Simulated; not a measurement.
# Layer-resolved density of states of NbSi₂N₄ bilayer

The density of states of NbSi₂N₄ bilayer, projected onto the atoms of each layer (PBE-D3(BJ), 18 × 18 k-points in the plane). Symbols along the top name the layers, the dashed line is the Fermi level. The brightest or darkest 1 % of values share one colour.

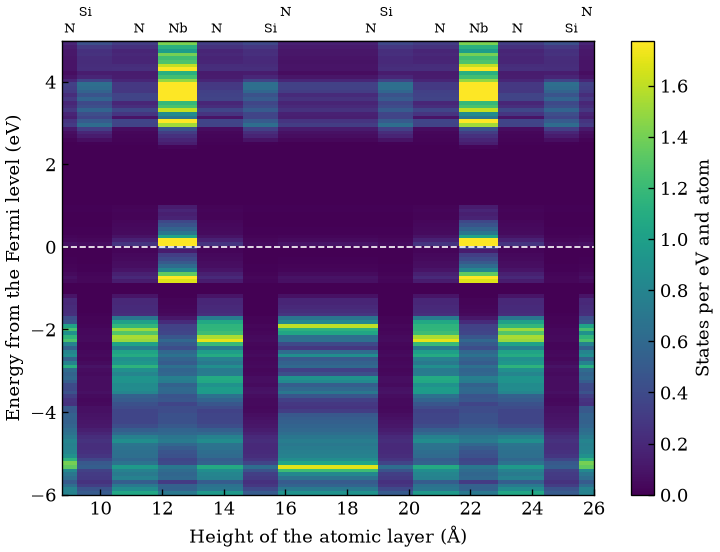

Within 1 eV of the Fermi level the Nb layers at 12.5 and 22.3 Å have the most states, 0.78 per eV and atom, and the Si layers at 9.5, 15.5, 19.3 and 25.3 Å the fewest, 0.01. Whether such a sheet can be made isn't tested here.

Values given without a source come from calculations.

Measured cost: 68 s on 8 threads of Arm Neoverse V1, shared host (SCF, bands and DOS, PBE-D3(BJ), spin-polarised, NbSi2N4, 14 atoms, k-mesh 18×18×1, cutoff 420 eV).
